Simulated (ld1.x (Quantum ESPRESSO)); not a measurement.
# Pseudopotential generation for tellurium: PAW, PBE

Aim: build the potential from the settings below, then test how well it stands in for the atom: other configurations, scattering, ghost states and the plane-wave cutoff that it needs.

Program: ld1.x (Quantum ESPRESSO) 7.5. Reference atom: PBE, scalar-relativistic, spherical and spin-unpolarised. All values are calculated.

**1. Starting point**

Typed settings, in words:

* element: tellurium (Te, Z = 52)
* type: PAW
* frozen core: [Ar] 3d10
* valence charge: 24
* reference configuration: 4s2 4p6 4d10 5s2 5p4
* partial waves: 4s (bound): rcut 1.10, rcutus 1.20 bohr; 5s (bound): rcut 1.10, rcutus 1.20 bohr; 4p (bound): rcut 1.15, rcutus 1.20 bohr; 5p (bound): rcut 1.15, rcutus 1.20 bohr; 4d (bound): rcut 1.35, rcutus 1.45 bohr; 4d channel at -1.45 Ry: rcut 1.35, rcutus 1.45 bohr
* local potential: all-electron potential smoothed inside 1.35 bohr (lloc = -1)
* core correction: Bessel-smoothed model core inside 0.90 bohr
* augmentation charge: PSQ, inside the norm-conserving radii

**2. Generating the potential**

Te.in

```
 &input
   title='Te', zed=52., rel=1, dft='PBE', iswitch=3,
   config='[Kr] 4d10 5s2 5p4',
   nld=3, rlderiv=1.60, eminld=-14.0, emaxld=5.0, deld=0.04
 /
 &inputp
   pseudotype=3, lpaw=.true., tm=.true., lloc=-1, rcloc=1.35,
   nlcc=.true., new_core_ps=.true., rcore=0.90,
   which_augfun='PSQ', rmatch_augfun_nc=.true.,
   file_pseudopw='Te.UPF', file_wfcaegen='ae.wfc', file_wfcncgen='nc.wfc', file_beta='beta', file_chi='chi', file_wfcusgen='us.wfc'
 /
6
4S  1  0   2.00   0.00  1.10  1.20  0.0
5S  2  0   2.00   0.00  1.10  1.20  0.0
4P  2  1   6.00   0.00  1.15  1.20  0.0
5P  3  1   4.00   0.00  1.15  1.20  0.0
4D  3  2  10.00   0.00  1.35  1.45  0.0
4D  3  2   0.00  -1.45  1.35  1.45  0.0
 &test
   configts(1)='4s2 4p6 4d10 5s2 5p4'
 /
```

On the command line:

```console
$ ld1.x < Te.in > Te.out
```

Output in Te.out (without the banner and most projector matrices):

```text
     Program LD1 v.7.5
     --------------------------- All-electron run ----------------------------

     Te
     scalar relativistic calculation

     atomic number is 52.00
     dft =PBE   lsd =0 sic =0 latt =0  beta=0.20 tr2=1.0E-14
     Exchange-correlation= PBE
                           (   1   4   3   4   0   0   0)
     mesh =1245 r(mesh) =  99.36066 a.u. xmin = -7.00 dx = 0.01250
     1 Ry =  13.60569312 eV, c = 137.03599908

     n l     nl                  e(Ry)          e(Ha)          e(eV)
     1 0     1S 1( 2.00)     -2324.7109     -1162.3555    -31629.3034
     2 0     2S 1( 2.00)      -356.4935      -178.2468     -4850.3414
     2 1     2P 1( 6.00)      -320.0125      -160.0062     -4353.9918
     3 0     3S 1( 2.00)       -70.9437       -35.4718      -965.2379
     3 1     3P 1( 6.00)       -59.0864       -29.5432      -803.9118
     4 0     4S 1( 2.00)       -12.0823        -6.0411      -164.3877
     4 1     4P 1( 6.00)        -8.4089        -4.2045      -114.4091
     3 2     3D 1(10.00)       -41.1631       -20.5816      -560.0531
     4 2     4D 1(10.00)        -3.0615        -1.5307       -41.6533
     5 0     5S 1( 2.00)        -1.1104        -0.5552       -15.1083
     5 1     5P 1( 4.00)        -0.4375        -0.2188        -5.9531

     final scf error:  2.9E-15 reached in  25 iterations

     Etot =  -13588.969734 Ry,   -6794.484867 Ha, -184887.352059 eV

     Ekin =   14238.138353 Ry,    7119.069177 Ha,  193719.741078 eV
     Encl =  -32872.472217 Ry,  -16436.236108 Ha, -447252.769178 eV
     Eh   =    5396.402958 Ry,    2698.201479 Ha,   73421.802621 eV
     Exc  =    -351.038829 Ry,    -175.519414 Ha,   -4776.126579 eV

     normalization and overlap integrals

     s(1S/1S) =  1.000000  <r> =   0.0278  <r2> =    0.0010  r(max) =   0.0178
     s(2S/2S) =  1.000000  <r> =   0.1198  <r2> =    0.0169  r(max) =   0.1014
     s(2P/2P) =  1.000000  <r> =   0.1048  <r2> =    0.0134  r(max) =   0.0810
     s(3S/3S) =  1.000000  <r> =   0.3221  <r2> =    0.1186  r(max) =   0.2934
     s(3P/3P) =  1.000000  <r> =   0.3202  <r2> =    0.1189  r(max) =   0.2861
     s(4S/4S) =  1.000000  <r> =   0.7646  <r2> =    0.6608  r(max) =   0.7038
     s(4P/4P) =  1.000000  <r> =   0.8211  <r2> =    0.7688  r(max) =   0.7399
     s(3D/3D) =  1.000000  <r> =   0.2968  <r2> =    0.1043  r(max) =   0.2372
     s(4D/4D) =  1.000000  <r> =   0.9718  <r2> =    1.1108  r(max) =   0.8076
     s(5S/5S) =  1.000000  <r> =   2.0856  <r2> =    4.9430  r(max) =   1.7972
     s(5P/5P) =  1.000000  <r> =   2.6718  <r2> =    8.2888  r(max) =   2.1679

     ------------------------ End of All-electron run ------------------------

     --------------------- Generating PAW atomic setup --------------------

      Generating local potential from pseudized AE potential:
      Matching radius rcloc =   1.3500

      Local pseudo, rcloc= 1.348 Estimated cut-off energy=    13.78 Ry

      Computing core charge for nlcc:

       r > 0.90 : true rho core
      Core charge pseudized with two Bessel functions
      Integrated core pseudo-charge :   1.22
      Wfc-us  4S rcutus= 1.190  Estimated cut-off energy=    38.81 Ry
      Wfc-us  5S rcutus= 1.190  Estimated cut-off energy=    77.76 Ry
      Wfc-us  4P rcutus= 1.190  Estimated cut-off energy=    59.64 Ry
      Wfc-us  5P rcutus= 1.190  Estimated cut-off energy=   107.44 Ry
      Wfc-us  4D rcutus= 1.453  Estimated cut-off energy=    56.71 Ry
      Wfc-us  4D rcutus= 1.453  Estimated cut-off energy=    79.05 Ry

     Required augmentation: PSQ   radius:    1.450000

     Q pseudized with Bessel functions
     Expected ecutrho=     263.4312 due to l1=  1   l2=  2

     Estimated PAW energy = -836.067848 Ryd

     The PAW screened D coefficients
    15.76222     7.49929     0.00000     0.00000     0.00000     0.00000
     7.49929     3.22704     0.00000     0.00000     0.00000     0.00000
     0.00000     0.00000     0.05330     0.82413     0.00000     0.00000
     0.00000     0.00000     0.82413     0.13065     0.00000     0.00000
     0.00000     0.00000     0.00000     0.00000    -2.36181    -1.25134
     0.00000     0.00000     0.00000     0.00000    -1.25134    -0.73121

     The PAW descreened D coefficients (US)
    -2.15871    -1.88473     0.00000     0.00000     0.00000     0.00000
    -1.88473    -1.31538     0.00000     0.00000     0.00000     0.00000
     0.00000     0.00000    -1.53113    -2.29466     0.00000     0.00000
     0.00000     0.00000    -2.29466    -1.65105     0.00000     0.00000
     0.00000     0.00000     0.00000     0.00000     5.59643     2.99697
     0.00000     0.00000     0.00000     0.00000     2.99697     1.45043

     ------------------- End of pseudopotential generation -------------------

     [... the all-electron block is printed once more ...]


     Computing logarithmic derivative in   1.59604
     Computing logarithmic derivative in   1.59604
     Computing the partial wave expansion
     R is outside the sphere for l=    0 j= 0.00
     R is outside the sphere for l=    0 j= 0.00
     R is outside the sphere for l=    1 j= 0.00
     R is outside the sphere for l=    1 j= 0.00
     R is outside the sphere for l=    2 j= 0.00
     R is outside the sphere for l=    2 j= 0.00

     ---------------------- Testing the pseudopotential ----------------------

     Te
     scalar relativistic calculation

     atomic number is 52.00   valence charge is 24.00
     dft = SLA  PW   PBX  PBC   lsd =0 sic =0 latt =0  beta=0.20 tr2=1.0E-14
     mesh =1245 r(mesh) =  99.36066 xmin = -7.00 dx = 0.01250

     n l     nl             e AE (Ry)        e PS (Ry)    De AE-PS (Ry)
     1 0     4S   1( 2.00)      -12.08227      -12.08137       -0.00090
     2 1     4P   1( 6.00)       -8.40892       -8.40823       -0.00069
     3 2     4D   1(10.00)       -3.06146       -3.06058       -0.00088
     2 0     5S   1( 2.00)       -1.11044       -1.11018       -0.00026
     3 1     5P   1( 4.00)       -0.43754       -0.43751       -0.00003

     eps = 6.2E-15  iter = 14

     Etot =  -13588.969734 Ry,   -6794.484867 Ha, -184887.352059 eV
     Etotps =  -836.067688 Ry,    -418.033844 Ha,  -11375.280396 eV

     Ekin =     689.991009 Ry,     344.995505 Ha,    9387.805933 eV
     Encl =   -1615.812074 Ry,    -807.906037 Ha,  -21984.243225 eV
     Ehrt =     440.788307 Ry,     220.394153 Ha,    5997.230436 eV
     Ecxc =    -351.034931 Ry,    -175.517465 Ha,   -4776.073540 eV
     (Ecc =      -2.061312 Ry,      -1.030656 Ha,     -28.045572 eV)

     ---------------------- End of pseudopotential test ----------------------
```

It took 1.8 s on 1 thread of Neoverse-V2, shared host. (Generation and the later configuration tests together.)

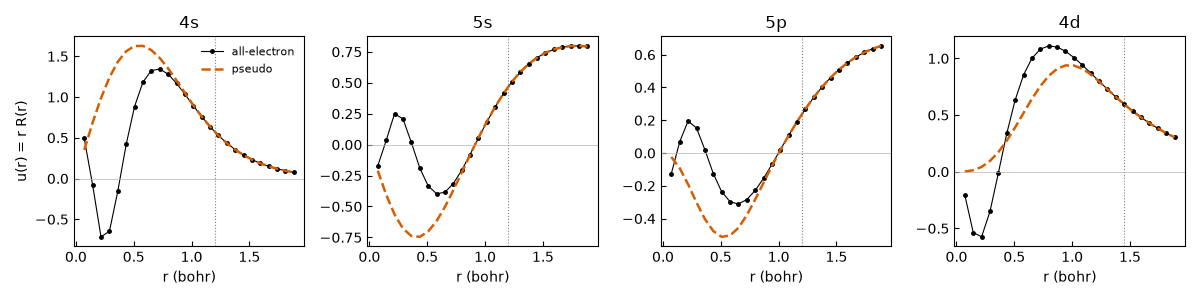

Bound waves of the atom and their pseudo partners (4s, 5s, 5p, 4d), with the matching radii dotted. The curves join 26 sampled radii, too few to resolve the innermost nodes.

**3. Configuration tests**

Te.test.in

```
 &input
   title='Te', zed=52., rel=1, dft='PBE', iswitch=2,
   config='[Kr] 4d10 5s2 5p4'
 /
 &test
   file_pseudo='Te.UPF', nconf=8,
   configts(1)='4s2 4p6 4d10 5s2 5p4',
   configts(2)='4s2 4p6 4d10 5s2 5p3',
   configts(3)='4s2 4p6 4d10 5s2 5p2',
   configts(4)='4s2 4p6 4d10 5s2 5p1',
   configts(5)='4s2 4p6 4d10 5s1 5p4',
   configts(6)='4s2 4p6 4d9 5s2 5p5',
   configts(7)='4s2 4p6 4d10 5s2 5p4.3',
   configts(8)='4s2 4p6 4d10 5s2 5p3.5'
 /
```

On the command line:

```console
$ ld1.x < Te.test.in > Te.test.out
```

Te.test.out, the pseudopotential blocks:

```text
     ---------------------- Testing the pseudopotential ----------------------

     Te
     scalar relativistic calculation

     atomic number is 52.00   valence charge is 24.00
     dft =SLA  PW   PBX  PBC   lsd =0 sic =0 latt =0  beta=0.20 tr2=1.0E-14
     mesh =1245 r(mesh) =  99.36066 xmin = -7.00 dx = 0.01250

     n l     nl             e AE (Ry)        e PS (Ry)    De AE-PS (Ry)
     1 0     4S   1( 2.00)      -12.08227      -12.08137       -0.00090
     2 1     4P   1( 6.00)       -8.40892       -8.40823       -0.00069
     3 2     4D   1(10.00)       -3.06146       -3.06058       -0.00088
     2 0     5S   1( 2.00)       -1.11044       -1.11018       -0.00026
     3 1     5P   1( 4.00)       -0.43754       -0.43751       -0.00003

     eps = 6.2E-15  iter = 14

     Etot =  -13588.969734 Ry,   -6794.484867 Ha, -184887.352059 eV
     Etotps =  -836.067688 Ry,    -418.033844 Ha,  -11375.280396 eV

     Ekin =     689.991010 Ry,     344.995505 Ha,    9387.805933 eV
     Encl =   -1615.812074 Ry,    -807.906037 Ha,  -21984.243225 eV
     Ehrt =     440.788307 Ry,     220.394153 Ha,    5997.230436 eV
     Ecxc =    -351.034931 Ry,    -175.517465 Ha,   -4776.073540 eV
     (Ecc =      -2.061312 Ry,      -1.030656 Ha,     -28.045572 eV)

     ---------------------- End of pseudopotential test ----------------------

     ---------------------- Testing the pseudopotential ----------------------

     Te
     [...]
     n l     nl             e AE (Ry)        e PS (Ry)    De AE-PS (Ry)
     1 0     4S   1( 2.00)      -12.74770      -12.74582       -0.00188
     2 1     4P   1( 6.00)       -9.07404       -9.07238       -0.00166
     3 2     4D   1(10.00)       -3.72467       -3.72313       -0.00155
     2 0     5S   1( 2.00)       -1.72300       -1.72258       -0.00043
     3 1     5P   1( 3.00)       -1.00564       -1.00548       -0.00017

     eps = 7.0E-15  iter = 13

     Etot =  -13588.254684 Ry,   -6794.127342 Ha, -184877.623306 eV
     Etotps =  -835.352553 Ry,    -417.676276 Ha,  -11365.550484 eV
     dEtot_ae =       0.715050 Ry
     dEtot_ps =       0.715135 Ry,   Delta E=      -0.000085 Ry

     [...]
     ---------------------- End of pseudopotential test ----------------------

     ---------------------- Testing the pseudopotential ----------------------

     Te
     [...]
     n l     nl             e AE (Ry)        e PS (Ry)    De AE-PS (Ry)
     1 0     4S   1( 2.00)      -13.51021      -13.50748       -0.00273
     2 1     4P   1( 6.00)       -9.83581       -9.83324       -0.00257
     3 2     4D   1(10.00)       -4.48250       -4.48047       -0.00202
     2 0     5S   1( 2.00)       -2.40445       -2.40387       -0.00058
     3 1     5P   1( 2.00)       -1.63930       -1.63896       -0.00034

     eps = 2.5E-15  iter = 14

     Etot =  -13586.937253 Ry,   -6793.468626 Ha, -184859.698745 eV
     Etotps =  -834.035039 Ry,    -417.017520 Ha,  -11347.624800 eV
     dEtot_ae =       2.032481 Ry
     dEtot_ps =       2.032649 Ry,   Delta E=      -0.000168 Ry

     [...]
     ---------------------- End of pseudopotential test ----------------------

     ---------------------- Testing the pseudopotential ----------------------

     Te
     [...]
     n l     nl             e AE (Ry)        e PS (Ry)    De AE-PS (Ry)
     1 0     4S   1( 2.00)      -14.35215      -14.34951       -0.00264
     2 1     4P   1( 6.00)      -10.67646      -10.67376       -0.00270
     3 2     4D   1(10.00)       -5.31680       -5.31517       -0.00163
     2 0     5S   1( 2.00)       -3.13782       -3.13733       -0.00049
     3 1     5P   1( 1.00)       -2.32305       -2.32272       -0.00033

     eps = 5.3E-15  iter = 15

     Etot =  -13584.960316 Ry,   -6792.480158 Ha, -184832.801151 eV
     Etotps =  -832.057954 Ry,    -416.028977 Ha,  -11320.725182 eV
     dEtot_ae =       4.009418 Ry
     dEtot_ps =       4.009734 Ry,   Delta E=      -0.000316 Ry

     [...]
     ---------------------- End of pseudopotential test ----------------------

     ---------------------- Testing the pseudopotential ----------------------

     Te
     [...]
     n l     nl             e AE (Ry)        e PS (Ry)    De AE-PS (Ry)
     1 0     4S   1( 2.00)      -12.85321      -12.84848       -0.00474
     2 1     4P   1( 6.00)       -9.17871       -9.17499       -0.00372
     3 2     4D   1(10.00)       -3.82493       -3.82012       -0.00481
     2 0     5S   1( 1.00)       -1.78038       -1.77882       -0.00156
     3 1     5P   1( 4.00)       -1.05093       -1.05067       -0.00026

     eps = 1.9E-15  iter = 14

     Etot =  -13587.531278 Ry,   -6793.765639 Ha, -184867.780870 eV
     Etotps =  -834.629801 Ry,    -417.314900 Ha,  -11355.716941 eV
     dEtot_ae =       1.438456 Ry
     dEtot_ps =       1.437887 Ry,   Delta E=       0.000568 Ry

     [...]
     ---------------------- End of pseudopotential test ----------------------

     ---------------------- Testing the pseudopotential ----------------------

     Te
     [...]
     n l     nl             e AE (Ry)        e PS (Ry)    De AE-PS (Ry)
     1 0     4S   1( 2.00)      -12.62326      -12.60807       -0.01519  !
     2 1     4P   1( 6.00)       -8.92551       -8.91257       -0.01294  !
     3 2     4D   1( 9.00)       -3.51714       -3.50275       -0.01439  !
     2 0     5S   1( 2.00)       -1.24575       -1.24050       -0.00525  !
     3 1     5P   1( 5.00)       -0.51555       -0.51497       -0.00058

     eps = 1.8E-15  iter = 19

     Etot =  -13586.157940 Ry,   -6793.078970 Ha, -184849.095647 eV
     Etotps =  -833.261728 Ry,    -416.630864 Ha,  -11337.103368 eV
     dEtot_ae =       2.811794 Ry
     dEtot_ps =       2.805960 Ry,   Delta E=       0.005835 Ry

     [...]
     ---------------------- End of pseudopotential test ----------------------

     ---------------------- Testing the pseudopotential ----------------------

     Te
     [...]
     n l     nl             e AE (Ry)        e PS (Ry)    De AE-PS (Ry)
     1 0     4S   1( 2.00)      -11.90613      -11.90549       -0.00065
     2 1     4P   1( 6.00)       -8.23281       -8.23235       -0.00045
     3 2     4D   1(10.00)       -2.88558       -2.88488       -0.00071
     2 0     5S   1( 2.00)       -0.94445       -0.94422       -0.00022
     3 1     5P   1( 4.30)       -0.28375       -0.28374       -0.00001

     eps = 8.2E-15  iter = 16

     Etot =  -13589.077671 Ry,   -6794.538835 Ha, -184888.820609 eV
     Etotps =  -836.175651 Ry,    -418.087825 Ha,  -11376.749300 eV
     dEtot_ae =      -0.107936 Ry
     dEtot_ps =      -0.107962 Ry,   Delta E=       0.000026 Ry

     [...]
     ---------------------- End of pseudopotential test ----------------------

     ---------------------- Testing the pseudopotential ----------------------

     Te
     [...]
     n l     nl             e AE (Ry)        e PS (Ry)    De AE-PS (Ry)
     1 0     4S   1( 2.00)      -12.40126      -12.39989       -0.00137
     2 1     4P   1( 6.00)       -8.72781       -8.72665       -0.00116
     3 2     4D   1(10.00)       -3.37963       -3.37842       -0.00121
     2 0     5S   1( 2.00)       -1.40661       -1.40627       -0.00034
     3 1     5P   1( 3.50)       -0.71205       -0.71197       -0.00009

     eps = 3.8E-15  iter = 12

     Etot =  -13588.683276 Ry,   -6794.341638 Ha, -184883.454598 eV
     Etotps =  -835.781190 Ry,    -417.890595 Ha,  -11371.382395 eV
     dEtot_ae =       0.286458 Ry
     dEtot_ps =       0.286498 Ry,   Delta E=      -0.000040 Ry

     [...]
     ---------------------- End of pseudopotential test ----------------------
```

Energies count from the reference configuration 4s2 4p6 4d10 5s2 5p4; the error is all-electron less pseudo.

| valence configuration | charge | ΔE all-electron (eV) | error AE − PS (meV) |
| --- | --- | --- | --- |
| 4s2 4p6 4d10 5s2 5p3 | +1 | 9.729 | -1.2 |
| 4s2 4p6 4d10 5s2 5p2 | +2 | 27.653 | -2.3 |
| 4s2 4p6 4d10 5s2 5p1 | +3 | 54.551 | -4.3 |
| 4s2 4p6 4d10 5s1 5p4 | +1 | 19.571 | +7.7 |
| 4s2 4p6 4d9 5s2 5p5 | 0 | 38.256 | +79 |
| 4s2 4p6 4d10 5s2 5p4.3 | -0.3 | -1.469 | +0.4 |
| 4s2 4p6 4d10 5s2 5p3.5 | +0.5 | 3.897 | -0.5 |

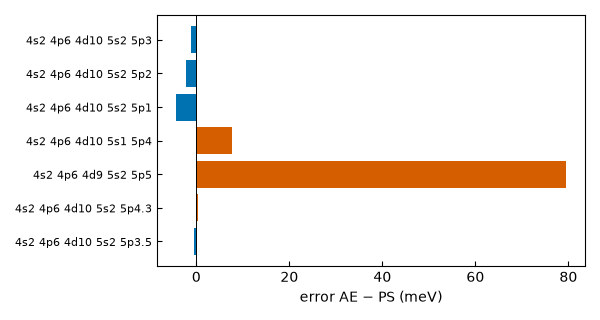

Error of the potential in each test configuration.

**4. Logarithmic derivatives**

Taken from the files of the generation run. The phase is arctan(r·u′/u) with u = r·R, unwrapped, with energies in Ry. A pole is an energy at which the radial function vanishes at the test radius. The pseudo phase is shifted by a multiple of π to meet the all-electron one at the reference energy. Levels narrower than the energy grid can be missing from the poles. Left out: s, p, where the overlap operator is not positive , so their phases aren't trusted. The last column is the largest difference on the grid between −1 and +1 Ry.

```tsv
channel	radius (bohr)	reference (Ry)	poles AE	poles PS	window around the reference with phases within 0.05 rad (Ry)	largest difference near zero (rad)
d	1.60	-3.06	-2.09	-2.09	the whole range	0.000
```

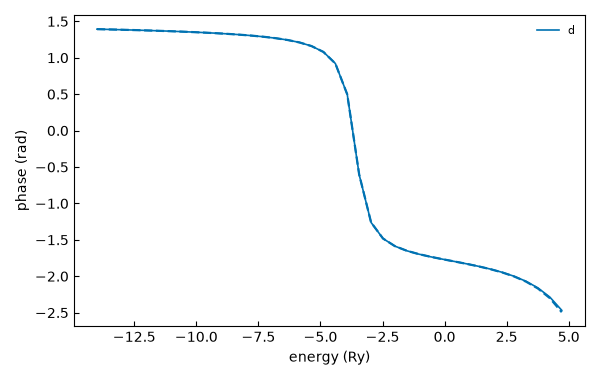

All-electron (solid) and pseudo (dashed) phases against energy.

**5. Cutoff and ghost test in a Bessel basis**

A separate test, outside the generator: the pseudo-atom's Hamiltonian at the reference potential is diagonalised in spherical Bessel functions j_l(qr) that vanish at 20 bohr, with q² up to the cutoff.

No cutoffs are read. The overlap operator is not positive in s, p (lowest eigenvalue -2.072), so the test is not defined there. The ghost test is not conclusive.

**6. Outcome**

| quantity | value |
| --- | --- |
| cutoffs | not determined |
| bound ghosts | not determined |
| largest miss of a reference level | 12 meV (4s) |
| largest test error (AE − PS) | +79 meV, for 4s2 4p6 4d9 5s2 5p5 |
| largest phase difference near zero energy, channels read | 0.000 rad |
| lowest eigenvalue of the overlap (Bessel basis) | -2.072 (p) |
| density cutoff estimated by the generator | 263 Ry |

The overlap operator is not positive definite in s, p, so a plane-wave run would break down once the basis is large enough. The worst unpolarised test, 4s2 4p6 4d9 5s2 5p5, is off by 79 meV on 38.3 eV; by total energies transferability rates as fair. No cutoffs are read. Ghosts could not be judged. Near zero energy the phases of the channels with partial waves that could be evaluated agree within 0.001 rad. All of this concerns the isolated atom, not yet a solid.
